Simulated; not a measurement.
# Electrostatic potential of Ag(331)

A slab of Ag(331) between vacuum on both sides (PBE-D3(BJ), 22 × 10 k-points in the plane). The curve is the electrostatic potential energy of an electron, averaged over planes parallel to the surface; zero is the Fermi level.

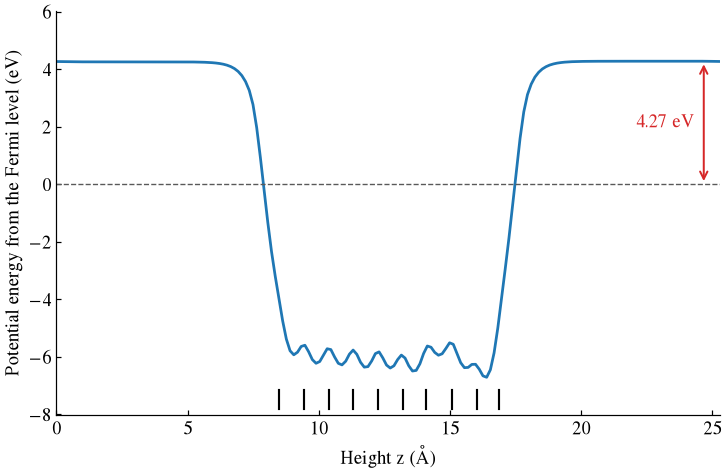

Away from the slab the potential is flat, and its height above the Fermi level is the work function: 4.27 eV on the upper face and 4.25 eV on the lower one. The ticks at the foot mark the ten atomic layers, 8.4 Å from the first to the last. Near the lower face the layers keep the bulk's spacing, near the upper one they are relaxed. Near the atoms the curve depends on how their cores are smoothed; only its flat parts count here.

Unless a measurement is named, the values are calculated.

Measured cost: 4.7 min on 4 threads of Arm Neoverse V1, shared host (SCF and DOS, PBE-D3(BJ), Ag, 10 atoms, k-mesh 22×10×1, cutoff 420 eV).
